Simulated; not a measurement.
```sh
dft run in.yaml --threads 2 --pin off --events-out ev --progress --plain --max-ram 4352MiB
```

```yaml
crystal:
  periodic: [false, false, false]
  atoms:
    - {symbol: C, position_ang: [0.830241, -1.657156, 1.579583]}
    - {symbol: C, position_ang: [0.390746, -0.845288, 0.785705]}
    - {symbol: Al, position_ang: [-0.196964, 0.483027, -0.433395]}
    - {symbol: F, position_ang: [-1.649686, 0.247633, -1.163639]}
    - {symbol: H, position_ang: [0.625663, 1.771786, -0.768255]}
basis:
  gaussian: {orbitals: def2-TZVPP}
magnetization: {spin_polarized: true, initial_magnetization: 1}
hamiltonian: {xc: pbe0, dispersion: d4}
output: {orbitals: {seedname: orbitals}}
```

Describe the molecule in this file.

The molecule is C₂HAlF. The point group is Cs. It is an open-shell species. All atoms lie on one plane. Coordination: 1 C linear; 1 Al trigonal planar.

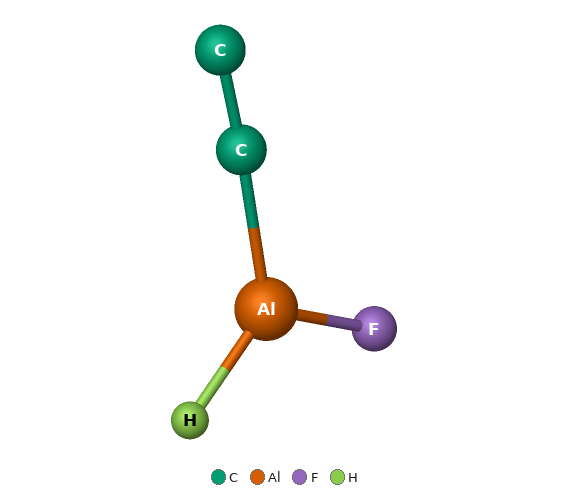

Cost: the PBE0-D4/def2-TZVPP run behind this (5 atoms in its input) took 7 s (wall time) on 2 threads of Arm Neoverse V1. The host was shared, and the program was a development build.
